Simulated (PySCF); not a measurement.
# C₅H₃NSe: runs on many settings

Which settings matter for C₅H₃NSe (`C#Cc1cn[se]c1`), and how do bad ones show?

Programs: PySCF 2.14.0, with density-fitted response routines of our own. Each step states its level of theory. These are calculated values for one molecule, in the gas phase or a continuum, unless marked as measured. Atoms count from 0, in the outputs and in this text.

## (1) The molecule as given

10 atoms, charge 0, multiplicity 1; geometry from: GFN2-xTB.

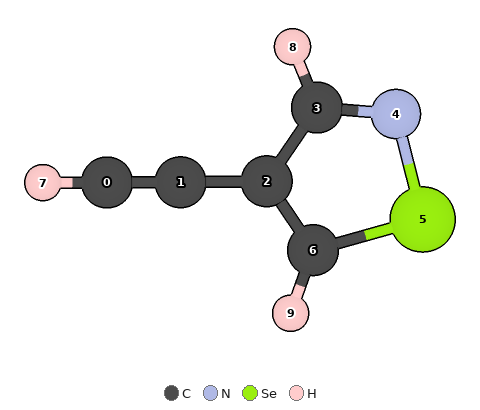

The starting geometry (carbon dark grey, nitrogen light blue, selenium green, hydrogen pink), atoms numbered.

## (2) Ultraviolet spectrum: X3LYP/6-31G*

Job settings and geometry (Å):

```
{"job": {"kind": "uv", "xc": "X3LYP", "basis": "6-31G*", "nstates": 1, "ntriplets": 5, "tda": false, "scf": {"level_shift": 0.2}, "grid": 3}, "charge": 0, "multiplicity": 1}
C      2.471243     0.028990     0.610969
C      1.306877     0.046445     0.317834
C     -0.058376     0.054038    -0.025735
C     -0.882655    -1.108041    -0.013932
N     -2.130097    -0.983276    -0.350257
Se    -2.514439     0.706007    -0.764847
C     -0.766969     1.165559    -0.413663
H      3.488432     0.013683     0.866342
H     -0.516868    -2.085306     0.260276
H     -0.388266     2.166555    -0.509514
```

Level: TDDFT X3LYP/6-31G*, vertical, gas phase, core orbitals frozen in the response.

Command:

```sh
$ OMP_NUM_THREADS=1 python probes_run.py task.json out
```

This one command runs all jobs of the session in turn.

What it wrote:

```text
final grid: 134344 points
cycle   1  E = -2647.9958285425  dE =  4.685e-01  |g| = 4.390e-01  |ddm| = 4.286e+00
cycle   2  E = -2648.0098323339  dE = -1.400e-02  |g| = 4.297e-01  |ddm| = 1.076e+00
cycle   3  E = -2648.0481528323  dE = -3.832e-02  |g| = 6.570e-02  |ddm| = 4.051e-01
cycle   4  E = -2648.0492162019  dE = -1.063e-03  |g| = 2.460e-02  |ddm| = 1.186e-01
cycle   5  E = -2648.0493674954  dE = -1.513e-04  |g| = 7.061e-03  |ddm| = 4.047e-02
cycle   6  E = -2648.0493789041  dE = -1.141e-05  |g| = 2.882e-03  |ddm| = 1.097e-02
cycle   7  E = -2648.0493812850  dE = -2.381e-06  |g| = 9.446e-04  |ddm| = 4.358e-03
cycle   8  E = -2648.0493815834  dE = -2.984e-07  |g| = 3.653e-04  |ddm| = 1.768e-03
cycle   9  E = -2648.0493816436  dE = -6.022e-08  |g| = 1.118e-04  |ddm| = 6.368e-04
cycle  10  E = -2648.0493816533  dE = -9.688e-09  |g| = 6.799e-05  |ddm| = 2.742e-04
cycle  11  E = -2648.0493816562  dE = -2.986e-09  |g| = 2.406e-05  |ddm| = 1.366e-04
cycle  12  E = -2648.0493816571  dE = -8.067e-10  |g| = 1.006e-05  |ddm| = 8.305e-05
level shift removed, Fock matrix diagonalised once more
converged SCF energy = -2648.0493816571

Static polarisability (au): isotropic 73.599, principal 32.708 62.452 125.637

Singlet excitations
state   eV       nm        f      main configurations
  1   4.8100    257.8   0.17367   H->L 0.90

Triplet excitations (Tamm-Dancoff, eV): 3.3883 4.0299 4.4823 4.6332 4.9977
```

Wall time 17 s (1 thread of Arm Neoverse V2, shared host); peak memory 0.58 GiB.

Frontier orbitals and where they lie:

| orbital | eV | atoms |
| --- | --- | --- |
| HOMO−3 | -8.20 | N4 42 %, C1 22 %, C0 19 % |
| HOMO−2 | -7.47 | C0 30 %, N4 29 %, C1 22 % |
| HOMO−1 | -7.42 | Se5 31 %, C6 28 %, C3 18 % |
| HOMO | -6.52 | C0 27 %, Se5 26 %, C2 17 % |
| LUMO | -1.23 | C6 36 %, Se5 19 %, N4 16 % |
| LUMO+1 | -0.40 | Se5 67 %, N4 15 %, C6 8 % |
| LUMO+2 | 0.46 | C3 34 %, C0 20 %, N4 19 % |

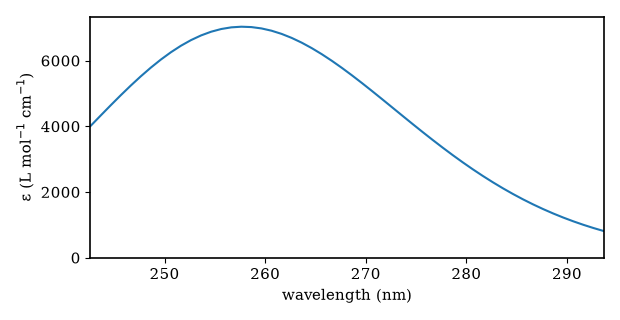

Absorption spectrum: each of the 1 states is a Gaussian band of 0.4 eV half-width at 1/e. Beyond the last state computed it falls off for lack of states.

Ground-state properties from the same run:

| property | computed |
| --- | --- |
| dipole moment (D) | 1.94 |
| polarisability (Å³) | 10.91 |
| HOMO–LUMO gap (eV) | 5.30 |
| −ε(HOMO) (eV) | 6.52 |

## (3) Ultraviolet spectrum: KT2/def2-SVPD

Same as in step 2 but for these lines:

```diff
@@ -1,2 +1,2 @@
-{"job": {"kind": "uv", "xc": "X3LYP", "basis": "6-31G*", "nstates": 1, "ntriplets": 5, "tda": false, "scf": {"level_shift": 0.2}, "grid": 3}, "charge": 0, "multiplicity": 1}
+{"job": {"kind": "uv", "xc": "KT2", "basis": "def2-SVPD", "nstates": 25, "ntriplets": 0, "tda": false}, "charge": 0, "multiplicity": 1}
 C      2.471243     0.028990     0.610969
```

Method: TDDFT KT2/def2-SVPD, vertical, gas phase, core orbitals frozen in the response.

What it wrote:

```text
coarse grid: 45768 points
cycle   1  E = -2661.7546194198  dE =  2.707e-01  |g| = 4.940e-01  |ddm| = 1.702e+01
cycle   2  E = -2661.5385066047  dE =  2.161e-01  |g| = 9.594e-01  |ddm| = 3.895e+00
cycle   3  E = -2661.8039638866  dE = -2.655e-01  |g| = 2.897e-01  |ddm| = 2.419e+00
cycle   4  E = -2661.8239152414  dE = -1.995e-02  |g| = 1.013e-01  |ddm| = 7.187e-01
cycle   5  E = -2661.8262853939  dE = -2.370e-03  |g| = 5.021e-02  |ddm| = 2.714e-01
cycle   6  E = -2661.8268454575  dE = -5.601e-04  |g| = 2.394e-02  |ddm| = 1.104e-01
cycle   7  E = -2661.8269793942  dE = -1.339e-04  |g| = 7.626e-03  |ddm| = 4.742e-02
cycle   8  E = -2661.8269931805  dE = -1.379e-05  |g| = 2.519e-03  |ddm| = 1.660e-02
cycle   9  E = -2661.8269948309  dE = -1.650e-06  |g| = 6.029e-04  |ddm| = 5.836e-03
final grid: 96224 points
cycle  10  E = -2661.8269936998  dE =  5.719e-07  |g| = 1.549e-03  |ddm| = 9.893e-03
cycle  11  E = -2661.8269890454  dE =  4.654e-06  |g| = 4.309e-03  |ddm| = 9.425e-03
cycle  12  E = -2661.8269943686  dE = -5.323e-06  |g| = 3.861e-04  |ddm| = 6.661e-03
cycle  13  E = -2661.8269944075  dE = -3.883e-08  |g| = 8.566e-05  |ddm| = 9.411e-04
cycle  14  E = -2661.8269944093  dE = -1.818e-09  |g| = 2.252e-05  |ddm| = 1.938e-04
cycle  15  E = -2661.8269944094  dE = -1.419e-10  |g| = 8.279e-06  |ddm| = 5.769e-05
converged SCF energy = -2661.8269944094

Static polarisability (au): isotropic 93.322, principal 54.538 80.593 144.836

Singlet excitations
state   eV       nm        f      main configurations
  1   4.3567    284.6   0.12049   H->L 0.87
  2   4.4308    279.8   0.00018   H->L+1 0.97
  3   4.4886    276.2   0.00079   H-1->L 0.96
  4   5.1603    240.3   0.00152   H-3->L 0.79, H-2->L+1 0.11
  5   5.1614    240.2   0.01504   H-1->L+1 0.62, H-2->L 0.18
  6   5.2826    234.7   0.00089   H-2->L+1 0.87, H-3->L 0.11
  7   5.3764    230.6   0.00735   H-2->L 0.65, H->L+2 0.12, H-1->L+1 0.11
  8   5.6394    219.9   0.21453   H->L+2 0.64, H-1->L+1 0.13
  9   5.8668    211.3   0.00048   H->L+3 0.64, H-1->L+2 0.35
 10   5.8724    211.1   0.00748   H-3->L+1 0.86, H-4->L 0.08
 11   5.8758    211.0   0.00022   H-1->L+2 0.63, H->L+3 0.35
 12   6.2043    199.8   0.01223   H-4->L 0.66, H-1->L+3 0.16
 13   6.2253    199.2   0.01721   H->L+4 0.98
 14   6.3335    195.8   0.00310   H->L+5 0.96
 15   6.3962    193.8   0.15823   H-2->L+2 0.75
 16   6.5043    190.6   0.00087   H-4->L+1 0.93
 17   6.5821    188.4   0.00019   H-3->L+2 0.91
 18   6.6783    185.7   0.00015   H-2->L+3 0.96
 19   6.9362    178.7   0.00160   H-5->L 0.58, H->L+6 0.38
 20   6.9518    178.3   0.05972   H-1->L+4 0.65, H-1->L+3 0.21
 21   6.9869    177.5   0.00194   H->L+6 0.48, H-2->L+4 0.32, H-5->L 0.17
 22   7.0127    176.8   0.06417   H-1->L+4 0.32, H-1->L+3 0.28, H-1->L+5 0.17
 23   7.0557    175.7   0.01433   H-2->L+4 0.56, H-2->L+5 0.20, H-5->L 0.14
 24   7.1130    174.3   0.04549   H-1->L+5 0.66, H-3->L+3 0.27
 25   7.1669    173.0   0.00154   H->L+7 0.65, H-2->L+5 0.31
```

Run time: 40 s. Hardware: 1 thread of Arm Neoverse V2, shared host; peak memory 0.61 GiB.

This run: HOMO -6.06 eV, LUMO -2.37 eV; lowest singlet 4.36 eV.

## (4) Indirect couplings: B97-2/def2-TZVP in cyclohexane

Same as in step 3 but for these lines:

```diff
@@ -1,2 +1,2 @@
-{"job": {"kind": "uv", "xc": "KT2", "basis": "def2-SVPD", "nstates": 25, "ntriplets": 0, "tda": false}, "charge": 0, "multiplicity": 1}
+{"job": {"kind": "j", "xc": "B97-2", "basis": "def2-TZVP", "solvent": "cyclohexane", "scf": {"guess": "vsap"}}, "charge": 0, "multiplicity": 1}
 C      2.471243     0.028990     0.610969
```

Method: B97-2/def2-TZVP indirect spin-spin coupling, non-relativistic, IEF-PCM cyclohexane.

What it wrote:

```text
final grid: 96224 points
cycle   1  E = -2636.7471903965  dE =  1.067e+01  |g| = 5.743e+00  |ddm| = 1.217e+03
cycle   2  E = -2607.7234962443  dE =  2.902e+01  |g| = 1.199e+01  |ddm| = 1.215e+03
cycle   3  E = -2642.3336775138  dE = -3.461e+01  |g| = 4.282e+00  |ddm| = 1.116e+01
cycle   4  E = -2643.3643015800  dE = -1.031e+00  |g| = 3.236e+00  |ddm| = 5.128e+00
cycle   5  E = -2645.1314625106  dE = -1.767e+00  |g| = 3.420e+00  |ddm| = 4.873e+00
cycle   6  E = -2649.0300220020  dE = -3.899e+00  |g| = 7.799e-01  |ddm| = 2.965e+00
cycle   7  E = -2648.9389607343  dE =  9.106e-02  |g| = 9.904e-01  |ddm| = 1.334e+00
cycle   8  E = -2649.1723396169  dE = -2.334e-01  |g| = 1.749e-01  |ddm| = 7.866e-01
cycle   9  E = -2649.1799298911  dE = -7.590e-03  |g| = 9.907e-02  |ddm| = 2.103e-01
cycle  10  E = -2649.1822070767  dE = -2.277e-03  |g| = 3.023e-02  |ddm| = 9.381e-02
cycle  11  E = -2649.1823968128  dE = -1.897e-04  |g| = 1.443e-02  |ddm| = 3.105e-02
cycle  12  E = -2649.1824454164  dE = -4.860e-05  |g| = 5.777e-03  |ddm| = 1.290e-02
cycle  13  E = -2649.1824542615  dE = -8.845e-06  |g| = 1.589e-03  |ddm| = 7.521e-03
cycle  14  E = -2649.1824547871  dE = -5.257e-07  |g| = 6.735e-04  |ddm| = 1.641e-03
cycle  15  E = -2649.1824549012  dE = -1.141e-07  |g| = 9.405e-05  |ddm| = 5.776e-04
cycle  16  E = -2649.1824549034  dE = -2.249e-09  |g| = 2.162e-05  |ddm| = 1.456e-04
cycle  17  E = -2649.1824549035  dE = -5.457e-11  |g| = 1.864e-05  |ddm| = 3.561e-05
converged SCF energy = -2649.1824549035

Indirect spin-spin couplings (Hz)
  i      j    bonds     total        FC       PSO       DSO        SD
  0 C    1 C    1    197.857   190.756     7.002     0.099         -
  0 C    2 C    2     15.799    16.095    -0.190    -0.106         -
  0 C    3 C    3      2.520     2.888    -0.325    -0.043         -
  0 C    4 N    4      0.326     0.196    -0.110     0.026     0.214
  0 C    6 C    3      3.591     4.293    -0.661    -0.041         -
  0 C    7 H    1    237.394   238.466    -1.540     0.468         -
  0 C    8 H    4     -0.469    -0.397     0.031    -0.103         -
  0 C    9 H    4     -0.878    -0.753    -0.015    -0.110         -
  1 C    2 C    1    105.351   107.324    -2.284     0.310         -
  1 C    3 C    2      6.063     5.936     0.082     0.046         -
  1 C    4 N    3     -0.899    -0.762    -0.048     0.021    -0.110
  1 C    6 C    2      3.983     3.700     0.235     0.048         -
  1 C    7 H    2     47.030    42.668     5.541    -1.180         -
  1 C    8 H    3      1.390     1.274    -0.008     0.123         -
  1 C    9 H    3      4.349     4.193     0.044     0.111         -
  2 C    3 C    1     59.429    63.492    -4.422     0.360         -
  2 C    4 N    2      3.904     3.299     0.215    -0.019     0.409
  2 C    6 C    1     76.204    82.548    -6.720     0.376         -
  2 C    7 H    3      4.347     4.440     0.301    -0.395         -
  2 C    8 H    2     12.911    13.478    -0.442    -0.125         -
  2 C    9 H    2      3.442     4.372    -0.758    -0.171         -
  3 C    4 N    1      3.131    -1.825     6.244    -0.133    -1.155
  3 C    6 C    2      6.856     7.079    -0.299     0.076         -
  3 C    7 H    4     -1.826    -1.645     0.021    -0.202         -
  3 C    8 H    1    174.143   173.200    -0.229     1.172         -
  3 C    9 H    3      9.705     9.958     0.226    -0.478         -
  4 N    6 C    2     -1.663    -2.500     1.788     0.002    -0.953
  4 N    8 H    2    -16.915   -17.869     0.941     0.058    -0.046
  4 N    9 H    3      1.833     1.423     0.154     0.285    -0.030
  6 C    7 H    4     -2.759    -2.513    -0.054    -0.192         -
  6 C    8 H    3      4.916     5.126     0.232    -0.442         -
  6 C    9 H    1    175.545   174.646    -0.421     1.320         -
  7 H    9 H    5      0.471     0.573     0.535    -0.637         -
  8 H    9 H    4     -0.343     0.150     1.600    -2.092         -
```

Wall time 71 s (1 thread of Arm Neoverse V2, shared host); peak memory 1.1 GiB.

The basis is not made for couplings: without tight functions at the nuclei these values are rough.

A choice of the couplings up to four bonds, sorted by the number of bonds; isotopes 13C, 1H, 15N:

| pair | bonds | J (Hz) | Fermi contact (Hz) | dihedral (°) |
| --- | --- | --- | --- | --- |
| C0–H7 | 1 | 237.4 | 238.5 | – |
| C0–C1 | 1 | 197.9 | 190.8 | – |
| C6–H9 | 1 | 175.5 | 174.6 | – |
| C3–H8 | 1 | 174.1 | 173.2 | – |
| C1–C2 | 1 | 105.4 | 107.3 | – |
| C2–C6 | 1 | 76.2 | 82.5 | – |
| C2–C3 | 1 | 59.4 | 63.5 | – |
| C3–N4 | 1 | 3.1 | -1.8 | – |
| C1–H7 | 2 | 47.0 | 42.7 | – |
| N4–H8 | 2 | -16.9 | -17.9 | – |
| C0–C2 | 2 | 15.8 | 16.1 | – |
| C2–H8 | 2 | 12.9 | 13.5 | – |
| C3–C6 | 2 | 6.9 | 7.1 | – |
| C1–C3 | 2 | 6.1 | 5.9 | – |
| C1–C6 | 2 | 4.0 | 3.7 | – |
| C2–N4 | 2 | 3.9 | 3.3 | – |
| C2–H9 | 2 | 3.4 | 4.4 | – |
| C3–H9 | 3 | 9.7 | 10.0 | -180 |
| C6–H8 | 3 | 4.9 | 5.1 | 180 |
| C1–H9 | 3 | 4.3 | 4.2 | 0 |
| C2–H7 | 3 | 4.3 | 4.4 | – |
| C0–C6 | 3 | 3.6 | 4.3 | – |
| C0–C3 | 3 | 2.5 | 2.9 | – |
| N4–H9 | 3 | 1.8 | 1.4 | 180 |
| C1–H8 | 3 | 1.4 | 1.3 | 0 |
| C6–H7 | 4 | -2.8 | -2.5 | – |
| C3–H7 | 4 | -1.8 | -1.6 | – |

The spin-dipole term was solved for some atoms only; pairs without it lack that part.

The response was solved for the nuclei of C, H, N alone, so couplings that need other nuclei can be missing.

Quadrupole couplings from the field gradients of the same density:

| atom | isotope | eQq/h (MHz) | η |
| --- | --- | --- | --- |
| N4 | 14N | -4.298 | 0.25 |

[end of part 1 of 2]
